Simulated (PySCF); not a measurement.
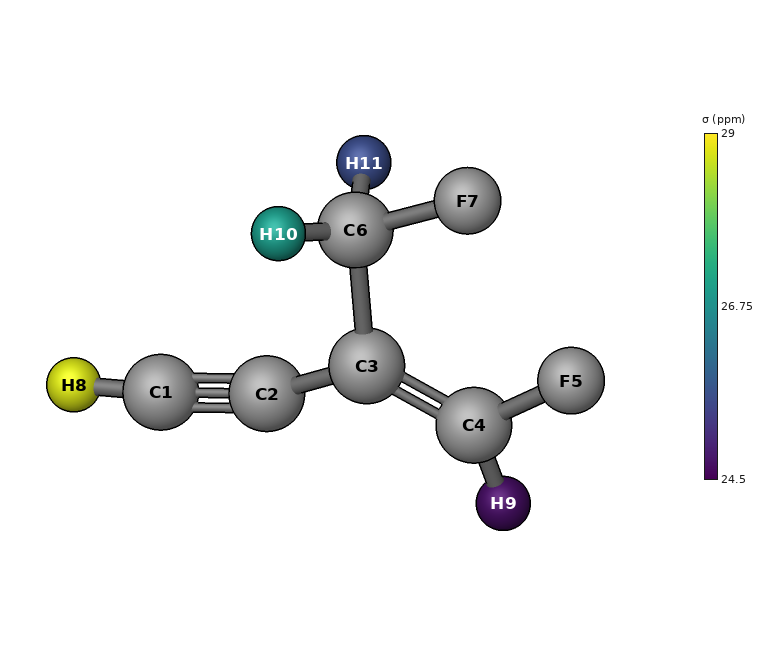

Atoms are coloured by their isotropic NMR shieldings (H only, the others grey). Geometry: a frame of a GFN2-xTB molecular-dynamics simulation, not a minimum. Level of theory: GIAO PBE0/pcSseg-1 NMR shielding, non-relativistic, gas phase (PySCF 2.14.0).

Give the isotropic NMR shieldings of the H atoms atom by atom.

| atom | σ (ppm) |
| --- | --- |
| H8 | 28.73 |
| H9 | 24.71 |
| H10 | 26.98 |
| H11 | 25.56 |

The PBE0/pcSseg-1 NMR shielding run behind this (11 atoms in its input) took 32 s on one thread (processor not recorded).
